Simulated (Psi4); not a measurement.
# C2HS (SMILES [CH]=C=S) at UB3LYP/6-31G(d) (Cartesian functions)

Aim: the energy change on altering one bond length of C2HS at UB3LYP/6-31G* (Cartesian functions), from 2 runs. 

The results are computed with Psi4 1.11.

## Step 1: The structure to begin with

The species is C2HS (4 atoms), typed as a doublet with charge 0. SMILES: `[CH]=C=S`. The coordinates come from a GFN2-xTB relaxation.

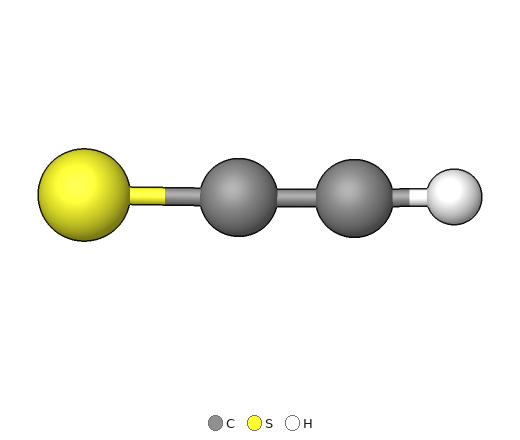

The structure, seen from a chosen angle (carbon grey, sulfur yellow, hydrogen white).

## Step 2: Energy and forces at UB3LYP/6-31G(d) (Cartesian functions)

File c2hs.inp:

```
memory 1600 MB

molecule {
  0 2
  C     -0.332660     0.586060    -0.336580
  C      0.202990    -0.370140     0.193190
  S      0.912210    -1.646090     0.911530
  H     -0.782530     1.430180    -0.768140
  symmetry c1
  no_reorient
  no_com
}

set globals {
  basis                6-31G*
  reference            uks
  puream               false
  e_convergence        1e-09
  d_convergence        1e-08
  scf_type             pk
  dft_radial_points    99
  dft_spherical_points 590
  maxiter              200
}

E, wfn = gradient("b3lyp", return_wfn=True)
```

Launch:

```
$ psi4 -i c2hs.inp -o c2hs.out -n 1
```

c2hs.out, shortened:

```text
[...]
  Running in c1 symmetry.
[...]
  Nuclear repulsion =   71.335602607953732
[...]
  Multiplicity = 2
[...]
  Nalpha       = 15
  Nbeta        = 14
[...]
    Number of basis functions: 51
[...]
   @UKS iter   3:  -474.87804120417883   -4.31755e-01   3.23154e-03 DIIS/ADIIS
[...]
   @UKS iter  21:  -474.89824852153947   -5.44844e-10   9.98527e-09 DIIS
[...]
   @S^2 Expected:                7.500000000E-01
[...]
  -Total Gradient:
     Atom            X                  Y                   Z
    ------   -----------------  -----------------  -----------------
       1        0.008878366274    -0.015691297884     0.008923248413
       2       -0.014941259644     0.026426649267    -0.015443830517
       3       -0.000093547344     0.000417341995     0.000304616065
       4        0.006156452539    -0.011152751891     0.006215858087
[...]
```

Run time: 22 s. Hardware: 1 thread of Intel Xeon Platinum 8259CL at 2.50GHz (Skylake/Cascade Lake), shared host; peak memory 0.51 GiB.

## Step 3: The distorted shape

File run.py:

```python
import numpy as np
from ase.calculators.psi4 import Psi4
from ase import Atoms

mol = Atoms(['C', 'C', 'S', 'H'], positions=[
    [-0.265166, 0.459417, -0.271833],
    [0.270484, -0.496783, 0.257937],
    [0.979704, -1.772733, 0.976277],
    [-0.782530, 1.430180, -0.768140],
])
calc = Psi4(atoms=mol, method='b3lyp', basis='6-31G*', memory='1600MB', num_threads=1, charge=0, multiplicity=2, label='calc', reference='uks')
calc.psi4.set_options({'puream': False, 'e_convergence': 1e-09, 'd_convergence': 1e-08, 'scf_type': 'pk', 'dft_radial_points': 99, 'dft_spherical_points': 590, 'maxiter': 200})
mol.calc = calc

forces = mol.get_forces()
print(f'energy: {mol.get_potential_energy():.6f} eV')
print('forces / eV A^-1')
print(np.round(forces, 5))
```

Launch:

```
$ python run.py
```

calc.dat, shortened:

```text
[...]
  Running in c1 symmetry.
[...]
  Nuclear repulsion =   70.765392853325665
[...]
  Multiplicity = 2
[...]
  Nalpha       = 15
  Nbeta        = 14
[...]
    Number of basis functions: 51
[...]
   @UKS iter   3:  -474.86783188515636   -4.09964e-01   3.15080e-03 ADIIS/DIIS
[...]
   @UKS iter  15:  -474.88707832259445   -1.87583e-12   6.85291e-09 DIIS
[...]
   @S^2 Expected:                7.500000000E-01
[...]
  -Total Gradient:
     Atom            X                  Y                   Z
    ------   -----------------  -----------------  -----------------
       1        0.047966100885    -0.088677098068     0.046543065168
       2       -0.015321041738     0.026973031730    -0.015840701262
       3       -0.000336332037     0.000857881528     0.000056110179
       4       -0.032308727099     0.060846109282    -0.030758603894
[...]
```

The script printed:

```text
energy: -12922.335606 eV
forces / eV A^-1
[[-2.46652e+00  4.55996e+00 -2.39334e+00]
 [ 7.87840e-01 -1.38701e+00  8.14560e-01]
 [ 1.72900e-02 -4.41100e-02 -2.89000e-03]
 [ 1.66138e+00 -3.12883e+00  1.58167e+00]]
```

Wall time 17 s (1 thread of Intel Xeon Platinum 8259CL at 2.50GHz (Skylake/Cascade Lake), shared host); peak memory 0.52 GiB.

## Step 4: Summary of results

At UB3LYP/6-31G* (Cartesian functions):

```
                                                         quantity          value
                                        first shape: total energy  -474.89825 Eh
                                       first shape: dipole moment         1.64 D
                  first shape: HOMO energy (highest over α and β)       -6.35 eV
                   first shape: LUMO energy (lowest over α and β)       -4.55 eV
                                                first shape: ⟨S²⟩          0.764
                            first shape: largest force on an atom     1.751 eV/Å
                                    distorted shape: total energy  -474.88708 Eh
                                   distorted shape: dipole moment         1.84 D
              distorted shape: HOMO energy (highest over α and β)       -6.31 eV
               distorted shape: LUMO energy (lowest over α and β)       -4.51 eV
                                            distorted shape: ⟨S²⟩          0.764
                        distorted shape: largest force on an atom     5.710 eV/Å
energy change with the C1–H4 bond stretched from 1.049 to 1.207 Å       0.304 eV
```

With the C1–H4 bond stretched from 1.049 to 1.207 Å the energy rises by 0.30 eV (7.0 kcal/mol). The first shape isn't relaxed at this level, so the change isn't measured from a minimum. The largest force (first shape) is 1.75 eV/Å: the shape isn't a stationary point for this species at this level.
